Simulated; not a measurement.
# Ta2N monolayer: heat capacity C_V against temperature, fitted and tested on a withheld row

System: Ta2N monolayer, 1 N and 2 Ta in the cell. Cell as run: a = 3.093, b = 3.093, c = 28.600 Å, angles 90.0, 90.0, 120.0°, 3 atoms. From the study “Ta2N monolayer: from the cell to its phonons”.

Method: DFT PBE, scalar-relativistic, plane waves, PAW. Settings shared by all rows: cutoff 420 eV, 18×18×1 k-mesh, 6×6×1 q-mesh, Methfessel-Paxton occupations, smearing width 0.2 eV. Values taken over the cell's volume include its vacuum. The program's warnings: eigensolver not converged, symmetry narrowed by fft grid and vibrations at or below zero. No mode is imaginary at the 7 irreducible wavevectors solved, but between them the interpolated path dips to 3.3i cm⁻¹, so stability is not settled. The phonon runs are without spin polarisation, although the cell has an odd electron count. In a sheet or slab the interpolated bending branch near Γ is rough, since the rotational sum rule isn't imposed. Spin-orbit coupling is left out, which can matter for the heavy elements here. A phonon run warned that its eigensolver left some bands unconverged in a pass. The starting cell was built on a prototype and not taken from a measurement.

Harmonic thermodynamic functions per atom, from the density of states. Interpolated from a 6×6×1 q mesh.

Computed values, one withheld:

```csv
temperature (K),heat capacity C_V (J/mol-atom/K)
0,0.00
100,13.31
200,18.49
300,21.21
400,?
500,23.35
600,23.79
700,24.07
800,24.26
900,24.39
1000,24.48
```

**Question.** Fit the rows given and predict the heat capacity C_V at temperature = 400 K.

**Law.** At high temperature the harmonic heat capacity approaches 3R as C_V = 3R (1 − Θ²/20T² + b/T⁴), a parabola in 1/T², with Θ the second-moment Debye temperature. Only rows above 0.85 × 3R are used. In symbols, C_V = c0 + c1 w + c2 w², w = 10⁴/T², with heat capacity C_V in J/mol-atom/K.

**Fit.** Least squares on 7 rows gives c0 = 24.8896, c1 = -41.6038 and c2 = 76.3952.

```csv
temperature (K),w,computed,fit,computed − fit
300,0.11111,21.21,21.210,0.000
500,0.04,23.35,23.348,0.002
600,0.027778,23.79,23.793,-0.003
700,0.020408,24.07,24.072,-0.002
800,0.015625,24.26,24.258,0.002
900,0.012346,24.39,24.388,0.002
1000,0.01,24.48,24.481,-0.001
```

The intercept, 24.89, stands against 3R = 24.94 J/(mol K). From the linear term, Θ = √(−20 × 10⁴ c1 / c0) = 578 K.

**Prediction.** At temperature = 400 K, w = 0.0625, so the law predicts 22.588 J/mol-atom/K. The computed value is 22.60 J/mol-atom/K, 0.012 above the prediction (0.1 % of it). The row lies between fitted rows, so this is an interpolation. The miss is 5.9 times the rms residual of the fit, 0.002.

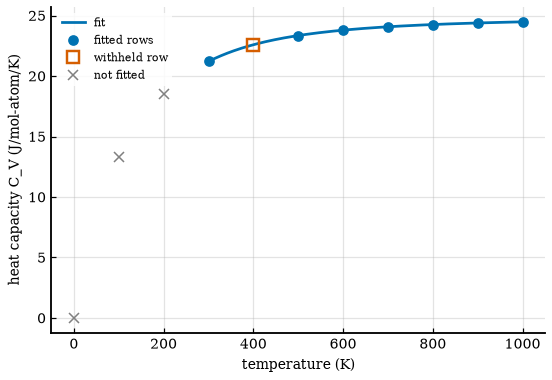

The rows, the fitted law and the withheld row.

Run time: 22 min on 4 threads of Arm Neoverse V1, shared host (DFPT phonons, PBE, Ta2N, 3 atoms, k-mesh 18×18×1, cutoff 420 eV, q-mesh 6×6×1).

[Logs are printed without paths, hosts, clocks, repeated set-up lines and the standing remarks that a program may print on its own settings, such as how far it seeks lower states.]

[Hosts, paths, dates, database ids (printed as entryN), source tags and the programs' standing remarks are cut or masked in the printed files.]
